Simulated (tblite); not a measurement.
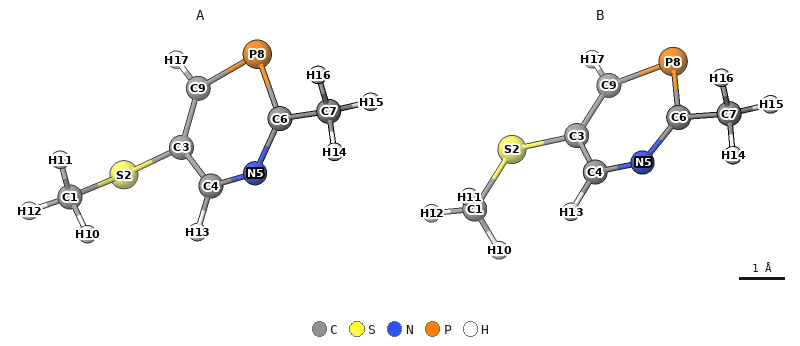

Two geometries of C₆H₈NPS, drawn at one scale. One is the start of a relaxation, the other its converged end. The picture is a ball-and-stick view, seen at a tilt.

Computed with GFN2-xTB geometry optimisation, gas phase in tblite 0.8.0. 

**Which of the two is the end point?**

Structure B is the relaxed one. The energy falls by 0.492 eV in 97 geometry steps. The atom that moves furthest after the best rigid fit is H13 (0.93 Å). By element the largest moves are H 0.93 Å, S 0.70 Å, C 0.59 Å, P 0.48 Å, N 0.42 Å. Near-neighbour distances that change, for instance: P8–C9 1.836 → 1.727 Å, C6–P8 1.844 → 1.765 Å, N5–C6 1.359 → 1.310 Å, C4–N5 1.366 → 1.318 Å. Bond angles that change, for instance: C1–S2–C3 99.7° → 104.4°, S2–C1–H12 109.6° → 105.3°, C3–C4–N5 128.7° → 124.8°. Groups turn about S2–C3 by about 55°.

Time and hardware: the GFN2-xTB geometry optimisation behind this (17 atoms in its input) took 0.66 s on one thread of Intel Xeon 6975P-C, with a peak memory of 0.18 GiB. The host was shared, so the time is rough.
